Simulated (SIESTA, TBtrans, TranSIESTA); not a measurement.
# 5 layers of MgO(001) between Pd(100) leads: electron transport, part 3 of 5

How does 5 layers of MgO(001) between Pd(100) leads carry current as the voltage rises? The current runs along the third cell vector; the first and last atoms are layers of the leads.

SIESTA 5.4.2, TranSIESTA 5.4.2 and TBtrans 5.4.2; PBE, numerical atomic orbitals (DZP), PseudoDojo norm-conserving files converted to PSML; Green functions with half-infinite leads (the session's first sound run).

So far. Step 2 (One principal layer of the lead): SIESTA lists orbital radii in bohr. The longest on the lead's atoms, 7.50 bohr, is 3.97 Å, so two such orbitals overlap up to 7.94 Å; the nearest atoms of layers two apart are 10.05 Å apart. The projectors of the pseudopotentials let the Hamiltonian reach a little farther than the overlap. Step 3 (The junction at zero bias): The open region is not held to a fixed charge; it ends 2.0e-4 electron over neutrality, which is small.

In doubt: a PseudoDojo file used here is known to give poor structures and forces, which bears on pressures, cells, forces and phonons.

### Step 4. T(E) at 0 V

This step: PBE, numerical atomic orbitals (DZP), PseudoDojo norm-conserving files converted to PSML; open system by non-equilibrium Green functions (TBtrans 5.4.2).

With the Hamiltonian fixed, the transmission follows on an energy grid along the real axis; no further self-consistency is needed.

The input, TBT.fdf:

```
TS.Voltage 0 eV
%block TBT.k
  18 0 0 0.0
  0 18 0 0.0
  0 0 1 0.0
%endblock TBT.k
%block TBT.Contour.line
  from -1.02 eV to 1.02 eV
  delta 0.04 eV
  method mid-rule
%endblock TBT.Contour.line
TBT.T.Bulk true
TBT.DOS.Gf true
TBT.T.Eig 0
TBT.Elecs.Eta 0.0001 eV
%include DEV.fdf
```

Launch:

```sh
$ OMP_NUM_THREADS=1 mpirun -n 4 tbtrans TBT.fdf > main.tbt0.out
```

The log of the run:

```text
[set-up: chosen lines alone; mixer, timer, moment and ruler lines and repeats of a warning are left out throughout]
                           *  WELCOME TO TBtrans  *
reinit: Reading from file TBT.fdf
reinit: System Label: DEV
tbt: Number of transport k-points = 164
tbt: Electronic temperature (reference)             =  300.0000 K
tbt: No applied bias
tbt:           >> Electrodes <<
tbt: >> Left
tbt:   Chemical shift                               =    0.000000 eV
tbt:   Electronic temperature                       =  300.000000 K
tbt:   Electrode self-energy imaginary Eta          =  0.1000E-03 eV
tbt: >> Right
tbt:   Chemical shift                               =    0.000000 eV
tbt:   Electronic temperature                       =  300.000000 K
tbt:   Electrode self-energy imaginary Eta          =  0.1000E-03 eV
ts:              >> TBtrans contour <<
 Left principal cell is perfect!
 Right principal cell is perfect!
Region (15): [A]-device
  [ 5 -- 19 ]
  [ 1 -- 4 ]
  [ 20 -- 23 ]
  [ 16 -- 19 ]
Region (4): [TRI] device region
tbt: [memory] sum of electrode and sparse: 8.152 MB
tbt: Estimated file size of DEV.TBT.nc: 11.497 MB
[...]
Currents (ensure entire Fermi function window):
Left -> Right, V [V] / I [A]:  0.00000     V /  0.00000     A
Left -> Right, V [V] / P [W]:  0.00000     V /  0.00000     W
```

Wall time 77 s (4 MPI ranks of Intel Xeon Platinum 8375C at 2.90GHz (Ice Lake), shared host); peak memory 0.22 GiB.

Numbers from this step:

| Item | Value |
| --- | --- |
| transmission at the Fermi level | 8.82e-5 |
| open channels of the lead | 1.617 |
| conductance | 1.05e-4 G₀ |
| conductance per area | 1.04e11 S/m² |

One spin. The transmission by energy, zero at the Fermi level:

```
energy (eV)  transmission
     -1.000        4.8e-5
     -0.880        4.9e-5
     -0.760        4.9e-5
     -0.640        5.5e-5
     -0.520        5.2e-5
     -0.400        5.4e-5
     -0.320        2.1e-4
     -0.280        6.0e-5
     -0.160        6.9e-5
     -0.040        1.1e-4
      0.000        8.8e-5
      0.040        1.3e-4
      0.160        1.8e-4
      0.280        1.5e-4
      0.400        1.9e-4
      0.520        2.4e-4
      0.640        3.0e-4
      0.760        3.8e-4
      0.880        4.8e-4
      1.000        6.1e-4
```

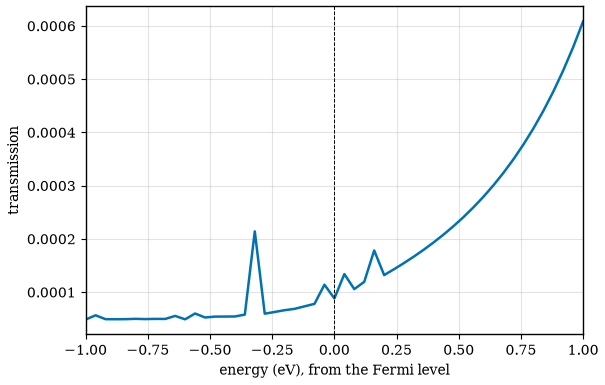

Transmission, plotted against energy.

At the mean Fermi level; k in fractions of b1, b2. Transmission by k, the first 40 of 164 rows:

```
      k1       k2    weight         t
 -0.4444        0  0.006173  8.83e-12
 -0.3889        0  0.006173   8.57e-6
 -0.3333        0  0.006173   9.03e-7
 -0.2778        0  0.006173   5.99e-6
 -0.2222        0  0.006173   6.79e-7
 -0.1667        0  0.006173   1.18e-4
 -0.1111        0  0.006173   7.43e-4
-0.05556        0  0.006173   0.00216
       0        0  0.003086  0.004241
     0.5        0  0.003086   7.60e-9
 -0.4444  0.05556  0.006173  2.68e-10
 -0.3889  0.05556  0.006173  2.71e-12
 -0.3333  0.05556  0.006173   5.59e-7
 -0.2778  0.05556  0.006173   3.18e-6
 -0.2222  0.05556  0.006173   1.55e-6
 -0.1667  0.05556  0.006173   8.57e-5
 -0.1111  0.05556  0.006173   4.97e-4
-0.05556  0.05556  0.006173  0.001331
       0  0.05556  0.006173   0.00216
 0.05556  0.05556  0.006173  0.001331
  0.1111  0.05556  0.006173   4.97e-4
  0.1667  0.05556  0.006173   8.57e-5
  0.2222  0.05556  0.006173   1.55e-6
  0.2778  0.05556  0.006173   3.18e-6
  0.3333  0.05556  0.006173   5.59e-7
  0.3889  0.05556  0.006173  2.71e-12
  0.4444  0.05556  0.006173  2.68e-10
     0.5  0.05556  0.006173   1.28e-7
 -0.4444   0.1111  0.006173   1.09e-6
 -0.3889   0.1111  0.006173  1.19e-13
 -0.3333   0.1111  0.006173   6.34e-8
 -0.2778   0.1111  0.006173   1.56e-7
 -0.2222   0.1111  0.006173   3.25e-6
 -0.1667   0.1111  0.006173   4.14e-5
 -0.1111   0.1111  0.006173   1.90e-4
-0.05556   0.1111  0.006173   4.97e-4
       0   0.1111  0.006173   7.43e-4
 0.05556   0.1111  0.006173   4.97e-4
  0.1111   0.1111  0.006173   1.90e-4
  0.1667   0.1111  0.006173   4.14e-5
```

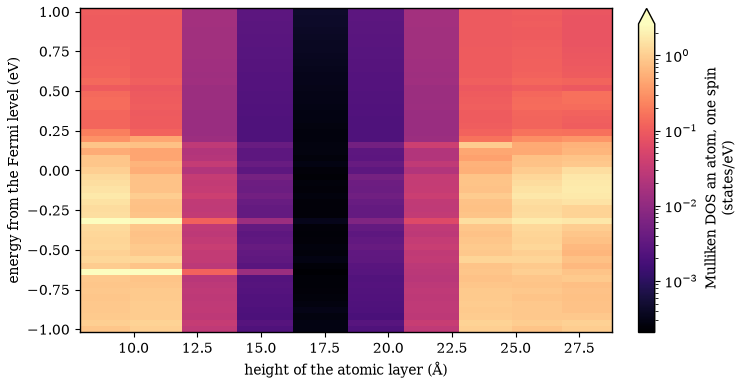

Mulliken DOS an atom, one spin over height of the atomic layer and energy from the Fermi level.

One spin. Table of open channels of the lead by energy, zero at the Fermi level:

```
energy (eV)  open channels of the lead
     -1.000                       2.28
     -0.800                       2.21
     -0.600                       2.23
     -0.400                       2.38
     -0.200                       2.44
      0.000                       1.62
      0.200                      0.896
      0.400                      0.645
      0.600                      0.632
      0.800                      0.682
      1.000                      0.756
```

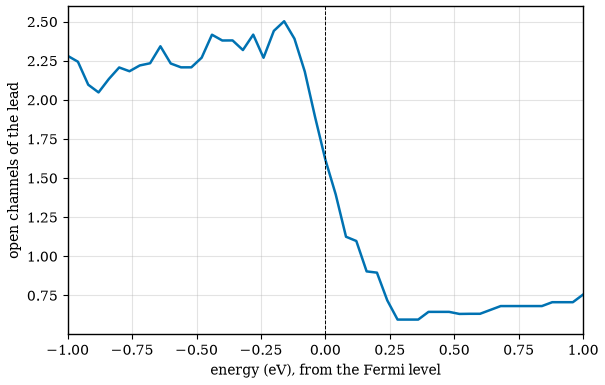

Open channels of the lead against energy.

One spin; device region. Table of density of states, device by energy, zero at the Fermi level; read off at these points:

```
energy (eV)  density of states, device (states/eV)
     -1.000                                   4.83
     -0.960                                   5.42
     -0.880                                   4.53
     -0.760                                   4.54
     -0.640                                   9.30
     -0.560                                   5.51
     -0.520                                   4.63
     -0.400                                   4.87
     -0.320                                   10.5
     -0.280                                   5.54
     -0.160                                   7.15
     -0.040                                   5.90
      0.000                                   4.54
      0.040                                   3.82
      0.160                                   3.71
      0.280                                  0.611
      0.400                                  0.708
      0.520                                  0.540
      0.640                                  0.592
      0.760                                  0.568
      0.880                                  0.550
      1.000                                  0.562
```

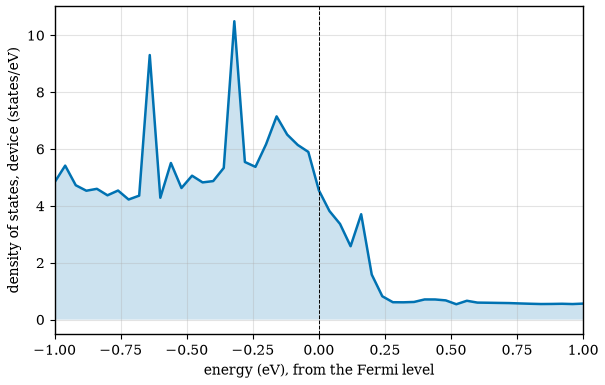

Density of states, device against energy.

The conductance is 1.0e-4 G0. That is a thermal mean; T at the Fermi level itself gives 8.8e-5 G0, and T(E) is not smooth near it. By hand: With G0 = 2e²/h = 77.48 µS, G = 1.0e-4 × 77.48 µS = 0.00811 µS, a resistance of 123 MΩ a cell. Per area that is a resistance of 9.58 Ω µm². The largest transmission lies at normal incidence, 0.0042.

### Step 5. The open system under bias, case first run

This step: PBE, numerical atomic orbitals (DZP), PseudoDojo norm-conserving files converted to PSML; open system by non-equilibrium Green functions (TranSIESTA 5.4.2).

The lower lead's level is set to -0.15 eV and the upper one's to +0.15 eV. The run starts from the density of the voltage before, since a large jump in bias often fails to converge.

The input, DEV.fdf:

```
SystemLabel DEV
NumberOfAtoms 23
NumberOfSpecies 3
%block ChemicalSpeciesLabel
  1 46 Pd
  2 8 O
  3 12 Mg
%endblock ChemicalSpeciesLabel
LatticeConstant 1.0 Ang
%block LatticeVectors
  2.786001 0.000000 0.000000
  0.000000 2.786001 0.000000
  0.000000 0.000000 36.660000
%endblock LatticeVectors
AtomicCoordinatesFormat Ang
%block AtomicCoordinatesAndAtomicSpecies
  0.000000 0.000000 0.985000 1
  1.393000 1.393000 2.955000 1
  0.000000 0.000000 4.925000 1
  1.393000 1.393000 6.895000 1
  0.000000 0.000000 8.865000 1
  1.393000 1.393000 10.835000 1
  1.393000 1.393000 12.985000 2
  0.000000 0.000000 12.985000 3
  0.000000 0.000000 15.165000 2
  1.393000 1.393000 15.165000 3
  1.393000 1.393000 17.345000 2
  0.000000 0.000000 17.345000 3
  0.000000 0.000000 19.525000 2
  1.393000 1.393000 19.525000 3
  1.393000 1.393000 21.705000 2
  0.000000 0.000000 21.705000 3
  1.393000 1.393000 23.855000 1
  0.000000 0.000000 25.825000 1
  1.393000 1.393000 27.795000 1
  0.000000 0.000000 29.765000 1
  1.393000 1.393000 31.735000 1
  0.000000 0.000000 33.705000 1
  1.393000 1.393000 35.675000 1
%endblock AtomicCoordinatesAndAtomicSpecies
XC.Functional GGA
XC.Authors PBE
PAO.BasisSize DZP
PAO.EnergyShift 0.01 Ry
PAO.SplitNorm 0.15
Mesh.Cutoff 300 Ry
ElectronicTemperature 300 K
Spin non-polarized
MaxSCFIterations 120
SCF.MustConverge true
SCF.DM.Tolerance 0.002
SCF.H.Tolerance 0.03 eV
TS.SCF.DM.Tolerance 0.0001
TS.SCF.H.Tolerance 3.675e-04 Ry
SCF.Mixer.Method Pulay
SCF.Mixer.Weight 0.05
SCF.Mixer.History 4
WriteMullikenPop 1
%block kgrid.MonkhorstPack
  10 0 0 0.0
  0 10 0 0.0
  0 0 2 0.0
%endblock kgrid.MonkhorstPack
%block TS.Elecs
  Left
  Right
%endblock TS.Elecs
%block TS.Elec.Left
  HS ELEC.TSHS
  DM-init bulk
  chemical-potential Left
  semi-inf-direction -A3
  electrode-position 1
  bulk true
  Eta 0.0001 eV
  Out-of-core false
  tbt.Out-of-core false
%endblock TS.Elec.Left
%block TS.Elec.Right
  HS ELEC.TSHS
  DM-init bulk
  chemical-potential Right
  semi-inf-direction +A3
  electrode-position end -1
  bulk true
  Eta 0.0001 eV
  Out-of-core false
  tbt.Out-of-core false
%endblock TS.Elec.Right
%block TS.ChemPots
  Left
  Right
%endblock TS.ChemPots
%block TS.ChemPot.Left
  mu V/2
  contour.eq
    begin
      C-Left
      T-Left
    end
%endblock TS.ChemPot.Left
%block TS.Contour.C-Left
  part circle
  from -110.0 eV + V/2 to -10 kT + V/2
  points 40
  method g-legendre
%endblock TS.Contour.C-Left
%block TS.Contour.T-Left
  part tail
  from prev to inf
  points 10
  method g-fermi
%endblock TS.Contour.T-Left
%block TS.ChemPot.Right
  mu -V/2
  contour.eq
    begin
      C-Right
      T-Right
    end
%endblock TS.ChemPot.Right
%block TS.Contour.C-Right
  part circle
  from -110.0 eV - V/2 to -10 kT - V/2
  points 40
  method g-legendre
%endblock TS.Contour.C-Right
%block TS.Contour.T-Right
  part tail
  from prev to inf
  points 10
  method g-fermi
%endblock TS.Contour.T-Right
TS.Elecs.Neglect.Principal true
TS.Contours.Eq.Pole 2.5 eV
%block TS.Contours.nEq
  neq
%endblock TS.Contours.nEq
%block TS.Contour.nEq.neq
  part line
  from -|V|/2 - 5 kT to |V|/2 + 5 kT
  delta 0.02 eV
  method mid-rule
%endblock TS.Contour.nEq.neq
Diag.ParallelOverK true
SaveElectrostaticPotential true
DM.UseSaveDM true
SolutionMethod transiesta
TS.Voltage -0.3 eV
TS.SCF.dQ.Converge false
TS.Contours.nEq.Eta 0.005 eV
```

Launch:

```sh
$ OMP_NUM_THREADS=1 mpirun -n 4 siesta DEV.fdf > main.scf-0.3.out
```

The log of the run:

```text
[set-up: chosen lines alone; mixer, timer, moment and ruler lines and repeats of a warning are left out throughout]
                           *  WELCOME TO SIESTA  *
reinit: Reading from file DEV.fdf
reinit: System Label: DEV
Semicore shell(s) with  8 electrons included in the valence for Pd
Semicore shell(s) with  8 electrons included in the valence for Mg
# WARNING: This information might be incomplete!
siesta: System type = bulk
initatomlists: Number of atoms, orbitals, and projectors:     23   357   339
redata: Spin configuration                          = none
redata: Mesh Cutoff                                 =   300.0000 Ry
redata: Max. number of SCF Iter                     =      120
Total number of electrons:   314.000000
siesta: k-grid: Number of k-points = 116
Electrode: Left has very few k-points in the semi-infinite direction, at least 20 is recommended.
ts: Voltage                                         =   -0.3000 Volts
ts: Electronic temperature                          =  300.000000 K
ts: Solution method                                 =    BTD
ts:           >> Electrodes <<
ts: >> Left
ts:   Semi-infinite direction for electrode         = negative wrt. E3
ts:   Chemical shift                                =   -0.150000 eV
ts:   Electronic temperature                        =  300.000000 K
ts:   Bulk H, S in electrode region                 =    T
ts: >> Right
ts:   Semi-infinite direction for electrode         = positive wrt. E3
ts:   Chemical shift                                =    0.150000 eV
ts:   Electronic temperature                        =  300.000000 K
ts:   Bulk H, S in electrode region                 =    T
ts:            >> Residual contour <<
ts:    Number of poles                              =   16
ts:    Number of poles                              =   16
ts:          >> Equilibrium contour <<
ts:         >> non-Equilibrium contour <<
 Left principal cell is perfect!
 Right principal cell is perfect!
Attempting to read DM, EDM from TSDE file... Succeeded...
                     *  WELCOME TO TRANSIESTA  *
InitMesh: MESH = 30 x 30 x 384 = 345600
InitMesh: Mesh cutoff (required, used) =   300.000   303.235 Ry
[...]
transiesta: Charge distribution, target =    314.00000
Total charge                  [Q]  :    314.00020
Device                        [D]  :    169.41087
Left                          [E1] :    71.40285
Left                 / device [C1] :     0.59192
Right                         [E2] :    71.40285
Right                / device [C2] :     0.59456
Other                         [O]  :      0.59715
Excess charge                [dQ]  :  2.02750E-04
ts-q:         D        E1        C1        E2        C2         dQ
ts-q:   195.066    71.403   -51.617    71.403     0.713 -0.264E+02
[...]
iscf     Eharris(eV)        E_KS(eV)     FreeEng(eV)     dDmax    Ef(eV) dHmax(eV)
ts-scf:    1     2798.146143   -44590.462397   -44590.462397 20.895599 -5.700063**********
ts-q:   161.332    71.403     1.500    71.403   -14.600 -0.224E+02
ts-scf:    2   425386.843797    68195.910084    68195.910084778.412693 -5.700063**********
[... further lines left out ...]
ts-scf:  118   -72145.097835   -68258.907645   -68258.907645 49.080547 -5.700063131.161792
ts-q:   332.433    71.403     0.146    71.403  -334.118 -0.172E+03
ts-scf:  119  2543518.908795   797004.449253   797004.449253943.763231 -5.700063**********
ts-q:   173.619    71.403     0.553    71.403     0.852  0.443E+01
ts-scf:  120   -53627.090217   -68337.275389   -68337.275389940.977798 -5.700063107.511604
SCF_NOT_CONV: SCF did not converge in maximum number of steps (required).
[...]
Stopping Program from Node:    3
```

The job ended after 1.5 h (4 MPI ranks; peak memory 0.99 GiB).

The run stopped without converging, so none of its numbers is a property of the system.

Under bias the cycle did not settle; smaller steps in voltage or gentler mixing are the usual cure. The sweep ends here.

### Step 6. The electrode run with other settings

This step: PBE, numerical atomic orbitals (DZP), PseudoDojo norm-conserving files converted to PSML; periodic bulk run (SIESTA 5.4.2).

System of this step: principal layer of the lead. The cell holds 4 atoms: 4 Pd. Cell: a = 2.786 Å, b = 2.786 Å, c = 7.880 Å, α = 90.0°, β = 90.0°, γ = 90.0°. The structure's axis is c.

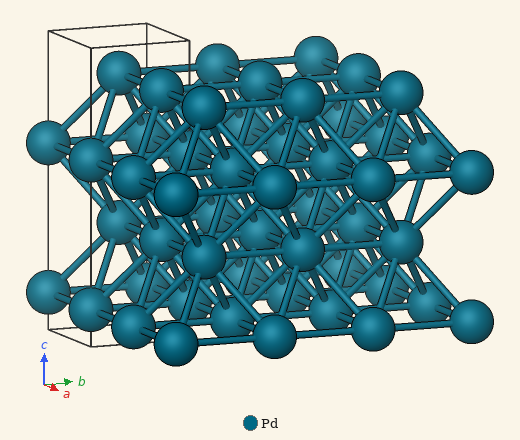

The cell of this step (palladium blue). 3×3×1 cells are drawn. Some periodic images of atoms are drawn too.

The input, ELEC.fdf:

```
SystemLabel ELEC
NumberOfAtoms 4
NumberOfSpecies 3
%block ChemicalSpeciesLabel
  1 46 Pd
  2 8 O
  3 12 Mg
%endblock ChemicalSpeciesLabel
LatticeConstant 1.0 Ang
%block LatticeVectors
  2.786001 0.000000 0.000000
  0.000000 2.786001 0.000000
  0.000000 0.000000 7.880000
%endblock LatticeVectors
AtomicCoordinatesFormat Ang
%block AtomicCoordinatesAndAtomicSpecies
  0.000000 0.000000 0.985000 1
  1.393000 1.393000 2.955000 1
  0.000000 0.000000 4.925000 1
  1.393000 1.393000 6.895000 1
%endblock AtomicCoordinatesAndAtomicSpecies
XC.Functional GGA
XC.Authors PBE
PAO.BasisSize DZP
PAO.EnergyShift 0.01 Ry
PAO.SplitNorm 0.15
Mesh.Cutoff 100 Ry
ElectronicTemperature 300 K
Spin non-polarized
MaxSCFIterations 200
SCF.MustConverge true
SCF.DM.Tolerance 0.0001
SCF.H.Tolerance 0.001 eV
SCF.Mixer.Method Pulay
SCF.Mixer.Weight 0.05
SCF.Mixer.History 10
WriteMullikenPop 1
%block kgrid.MonkhorstPack
  10 0 0 0.0
  0 10 0 0.0
  0 0 12 0.0
%endblock kgrid.MonkhorstPack
Diag.ParallelOverK true
TS.HS.Save true
TS.DE.Save true
```

Launch:

```sh
$ OMP_NUM_THREADS=1 mpirun -n 4 siesta ELEC.fdf > main.v0.lead.out
```

The log of the run:

```text
[set-up: chosen lines alone; mixer, timer, moment and ruler lines and repeats of a warning are left out throughout]
                           *  WELCOME TO SIESTA  *
reinit: Reading from file ELEC.fdf
reinit: System Label: ELEC
Semicore shell(s) with  8 electrons included in the valence for Pd
Semicore shell(s) with  8 electrons included in the valence for Mg
%block PAO.Basis                 # Define Basis set
# WARNING: This information might be incomplete!
Pd                    5                    # Species label, number of l-shells
 n=4   0   1                         # n, l, Nzeta
   2.568
   1.000
 n=5   0   2                         # n, l, Nzeta
   7.504      5.540
   1.000      1.000
 n=4   1   1                         # n, l, Nzeta
   2.914
   1.000
 n=5   1   1                         # n, l, Nzeta
   7.504
   1.000
 n=4   2   2                         # n, l, Nzeta
   4.908      3.224
   1.000      1.000
O                     2                    # Species label, number of l-shells
 n=2   0   2                         # n, l, Nzeta
   3.532      2.299
   1.000      1.000
 n=2   1   2 P   1                   # n, l, Nzeta, Polarization, NzetaPol
   4.300      2.782
   1.000      1.000
Mg                    4                    # Species label, number of l-shells
 n=2   0   1                         # n, l, Nzeta
   2.332
   1.000
 n=3   0   2                         # n, l, Nzeta
   7.124      5.248
   1.000      1.000
 n=2   1   1                         # n, l, Nzeta
   2.593
   1.000
 n=3   1   1                         # n, l, Nzeta
   7.124
   1.000
%endblock PAO.Basis
siesta: System type = bulk
initatomlists: Number of atoms, orbitals, and projectors:      4    76    72
redata: Spin configuration                          = none
redata: Mesh Cutoff                                 =   100.0000 Ry
redata: Max. number of SCF Iter                     =      200
Total number of electrons:    72.000000
siesta: k-grid: Number of k-points = 660
Attempting to read DM from file... Failed...
InitMesh: MESH = 18 x 18 x 48 = 15552
InitMesh: Mesh cutoff (required, used) =   100.000   102.549 Ry
[...]
iscf     Eharris(eV)        E_KS(eV)     FreeEng(eV)     dDmax    Ef(eV) dHmax(eV)
   scf:    1   -14725.106379   -14742.727709   -14742.746305  0.463341 -4.838487  2.672013
   scf:    2   -14743.096710   -14742.916130   -14742.934946  0.018965 -4.925534  2.334280
   scf:    3   -14743.737063   -14743.515705   -14743.535500  0.126819 -5.527981  0.020674
   scf:    4   -14743.515888   -14743.515862   -14743.535727  0.002478 -5.522799  0.028215
   scf:    5   -14743.515615   -14743.515742   -14743.535835  0.002447 -5.541823  0.001823
   scf:    6   -14743.515734   -14743.515740   -14743.535830  0.000465 -5.544659  0.007132
   scf:    7   -14743.515745   -14743.515744   -14743.535836  0.000428 -5.542334  0.000970
   scf:    8   -14743.515745   -14743.515744   -14743.535836  0.000020 -5.542457  0.000610
SCF Convergence by DM+H criterion
max |DM_out - DM_in|         :     0.0000196329
max |H_out - H_in|      (eV) :     0.0006101262
SCF cycle converged after 8 iterations
[...]
siesta: E_KS(eV) =           -14743.5157
[...]
Max    0.000002    constrained
[...]
siesta: Final energy (eV):
siesta:  Band Struct. =   -2362.980751
siesta:       Kinetic =    4937.175850
siesta:       Hartree =    2873.822114
siesta:         Edftu =       0.000000
siesta:       Eso     =       0.000000
siesta:    Ext. field =       0.000000
siesta:         Exch. =   -2170.349304
siesta:         Corr. =    -130.653484
siesta:     Bulk bias =       0.000000
siesta:   Exch.-corr. =   -2301.002788
siesta:  Ion-electron =  -11145.944915
siesta:       Ion-ion =   -9107.566005
siesta:       Ekinion =       0.000000
siesta: D3 dispersion =       0.000000
siesta:         Total =  -14743.515744
siesta:         Fermi =      -5.542457
[...]
WARNING: BASIS_ENTHALPY and BASIS_HARRIS_ENTHALPY files are deprecated. They will be removed in future releases.
[...]
Mulliken Atomic Populations:
Atom #   charge [q] valence [e]  Species
     1    -0.000000   18.000000  Pd
     2     0.000000   18.000000  Pd
     3    -0.000000   18.000000  Pd
     4     0.000000   18.000000  Pd
--------------------
 Total     0.000000
[...]
Job completed
Job completed
```

It took 11 s on 4 MPI ranks; peak memory 0.69 GiB.

The run finished with changed settings (mesh = 100); it serves as a test.

(Continued in part 4 of 5.)

[Logs are printed without paths, hosts, clocks, repeated set-up lines and the standing remarks that a program may print on its own settings, such as how far it seeks lower states.]

[Hosts, paths, dates, database ids (printed as entryN), source tags and the programs' standing remarks are cut or masked in the printed files.]

[The hand estimate by Mott's formula is printed only where it lies within 25 % of the full integral.]
